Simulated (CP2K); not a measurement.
# C2H7GeSi− (SMILES C=[CH][GeH2][SiH2-]) at IPEA1-xTB

What is the energy difference between two shapes of C2H7GeSi− at IPEA1-xTB? 

The results are computed with CP2K 2026.2.

3 further runs of the same task are left out: 2 that didn't finish, 1 set aside as unsound or not needed.

## 1. Starting point

C2H7GeSi−: 11 atoms, total charge -1, spin state singlet. As SMILES, `C=[CH][GeH2][SiH2-]`. Geometry: a GFN2-xTB relaxation, a rough one for these elements and not checked as a minimum. This is one conformer, not always the lowest.

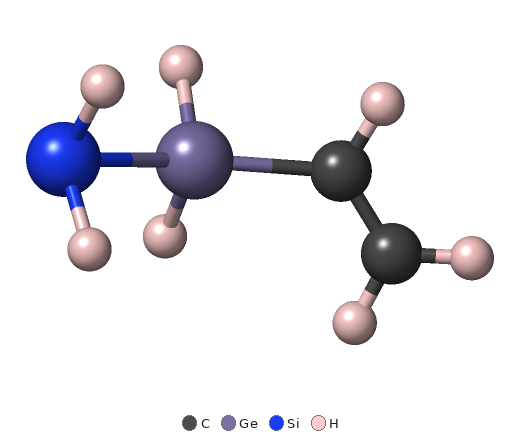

The structure, seen from a chosen angle (carbon dark grey, germanium purple, silicon blue, hydrogen pink).

## 2. The energy at IPEA1-xTB

mol.inp reads:

```
&FORCE_EVAL
   METHOD QUICKSTEP
   &DFT
      CHARGE -1
      MULTIPLICITY 1
      # Quickstep
      &QS
         METHOD XTB
         EPS_DEFAULT 1.0E-10
         &XTB
            GFN_TYPE TBLITE
            &TBLITE
               METHOD IPEA1
            &END TBLITE
            CHECK_ATOMIC_CHARGES F
         &END XTB
      &END QS
      &POISSON
         PERIODIC NONE
         POISSON_SOLVER ANALYTIC
      &END POISSON
      &SCF
         SCF_GUESS ATOMIC
         EPS_SCF 1.0E-06
         MAX_SCF 150
         ADDED_MOS 4
         &DIAGONALIZATION
            ALGORITHM STANDARD
         &END DIAGONALIZATION
         &MIXING
            METHOD DIRECT_P_MIXING
            ALPHA 0.4
         &END MIXING
         &SMEAR ON
            METHOD FERMI_DIRAC
            ELECTRONIC_TEMPERATURE [K] 300
         &END SMEAR
      &END SCF
      # extra output
      &PRINT
         &MOMENTS
            PERIODIC F
            REFERENCE COM
            MAX_MOMENT 1
         &END MOMENTS
         &MO ON
            ENERGIES T
            OCCUPATION_NUMBERS T
            NDIGITS 6
            &EACH
               QS_SCF 0
            &END EACH
            ADD_LAST NUMERIC
         &END MO
         &HIRSHFELD OFF
         &END HIRSHFELD
      &END PRINT
   &END DFT
   &SUBSYS
      &CELL
         ABC [angstrom] 21 20.7 20.1
         PERIODIC NONE
      &END CELL
      &COORD
         C     -1.517870     1.590240     0.256480
         C     -0.319850     1.157900     0.616500
         Ge     0.385040    -0.699510     0.363110
         Si     1.520220    -2.110610    -1.111640
         H     -2.283560     0.896440    -0.064680
         H     -1.821110     2.636110     0.277080
         H      0.414250     1.909230     0.911080
         H     -0.901410    -1.491850     0.819550
         H      1.100150    -0.827690     1.771290
         H      2.683490    -1.224560    -1.470190
         H      0.740660    -1.835700    -2.368570
      &END COORD
      &TOPOLOGY
         &CENTER_COORDINATES
         &END CENTER_COORDINATES
      &END TOPOLOGY
   &END SUBSYS
&END FORCE_EVAL

&GLOBAL
   PROJECT_NAME mol
   RUN_TYPE ENERGY
   PRINT_LEVEL MEDIUM
&END GLOBAL
```

Command:

```console
$ OMP_NUM_THREADS=1 cp2k.psmp -i mol.inp > mol.out 2>&1
```

Log:

```text
CP2K| version string:                                       CP2K version 2026.2
[...]
 GLOBAL| Method name                                                        CP2K
[...]
 GLOBAL| Run type                                                         ENERGY
[...]
                             - Atoms:                                         11
[...]
                             - Spherical basis functions:                     42
[...]
 Number of electrons:                                                         24
[...]
  *** SCF run converged in    14 steps ***
[...]
  Fermi energy:                                                -0.15346383540328
[...]
 TB_DIPOLE| Moment [Debye]         -1.90680312       2.44199502       1.46353564
 TB_DIPOLE| Derivative [a.u.]       0.00000000       0.00000000       0.00000000
[...]
 ENERGY| Total FORCE_EVAL ( QS ) energy [hartree]            -13.101991389866832
[...]
```

Run time: 0.95 s. Hardware: 1 thread of Intel Xeon 6975P-C (Granite Rapids), shared host; peak memory 0.19 GiB.

## 3. The distorted shape

run.inp reads:

```
&GLOBAL
    PROJECT run
    RUN_TYPE ENERGY
    PRINT_LEVEL MEDIUM
&END GLOBAL

&FORCE_EVAL
    METHOD Quickstep
    &DFT
        CHARGE -1
        &QS
            METHOD XTB
            EPS_DEFAULT 1.0E-10
            &XTB
                GFN_TYPE TBLITE
                &TBLITE
                    METHOD IPEA1
                &END TBLITE
                CHECK_ATOMIC_CHARGES F
            &END XTB
        &END QS
        &POISSON
            PERIODIC NONE
            POISSON_SOLVER ANALYTIC
        &END POISSON
        &SCF
            SCF_GUESS ATOMIC
            EPS_SCF 1.0E-06
            MAX_SCF 150
            ADDED_MOS 4
            &DIAGONALIZATION
                ALGORITHM STANDARD
            &END DIAGONALIZATION
            &MIXING
                METHOD DIRECT_P_MIXING
                ALPHA 0.4
            &END MIXING
            &SMEAR ON
                METHOD FERMI_DIRAC
                ELECTRONIC_TEMPERATURE [K] 300
            &END SMEAR
        &END SCF
        &PRINT
            &MOMENTS
                PERIODIC F
                REFERENCE COM
                MAX_MOMENT 1
            &END MOMENTS
            &MO ON
                ENERGIES T
                OCCUPATION_NUMBERS T
                NDIGITS 6
                &EACH
                    QS_SCF 0
                &END EACH
                ADD_LAST NUMERIC
            &END MO
            &HIRSHFELD OFF
            &END HIRSHFELD
        &END PRINT
    &END DFT
    ! atoms, cell and kinds
    &SUBSYS
        &CELL
            ABC 21 20.7 20.2
            PERIODIC NONE
        &END CELL
        &COORD
            C     -1.484559     1.590032     0.235996
            C     -0.348132     1.162880     0.632876
            Ge     0.374528    -0.688148     0.380350
            Si     1.491113    -2.096878    -1.109343
            H     -2.258565     0.896935    -0.073200
            H     -1.832461     2.630789     0.264964
            H      0.408501     1.924436     0.934890
            H     -0.930943    -1.513246     0.825019
            H      1.094686    -0.841048     1.816440
            H      2.728516    -1.216788    -1.516883
            H      0.727979    -1.809088    -2.400873
        &END COORD
        &TOPOLOGY
            &CENTER_COORDINATES
            &END CENTER_COORDINATES
        &END TOPOLOGY
    &END SUBSYS
&END FORCE_EVAL
```

Command:

```console
$ OMP_NUM_THREADS=1 cp2k.psmp -i run.inp -o run.out
```

Log:

```text
CP2K| version string:                                       CP2K version 2026.2
[...]
 GLOBAL| Method name                                                        CP2K
[...]
 GLOBAL| Run type                                                         ENERGY
[...]
                             - Atoms:                                         11
[...]
                             - Spherical basis functions:                     42
[...]
 Number of electrons:                                                         24
[...]
  *** SCF run converged in    14 steps ***
[...]
  Fermi energy:                                                -0.15204559248791
[...]
 TB_DIPOLE| Moment [Debye]         -1.91094940       2.34721317       1.47364879
 TB_DIPOLE| Derivative [a.u.]       0.00000000       0.00000000       0.00000000
[...]
 ENERGY| Total FORCE_EVAL ( QS ) energy [hartree]            -13.088838600162156
[...]
```

It took 0.93 s on 1 thread of Intel Xeon 6975P-C (Granite Rapids), shared host; peak memory 0.19 GiB.

## 4. Results

At IPEA1-xTB:

```
                              quantity         value
             first shape: total energy  -13.10199 Eh
              first shape: HOMO energy      -6.77 eV
              first shape: LUMO energy      -3.28 eV
            first shape: HOMO–LUMO gap       3.49 eV
         distorted shape: total energy  -13.08884 Eh
          distorted shape: HOMO energy      -6.73 eV
          distorted shape: LUMO energy      -3.24 eV
        distorted shape: HOMO–LUMO gap       3.49 eV
energy change with the atoms displaced      0.358 eV
```

**Reading.** With the atoms displaced the energy rises by 0.36 eV (34.5 kJ/mol). The first shape isn't relaxed at this level, so the change isn't measured from a minimum.
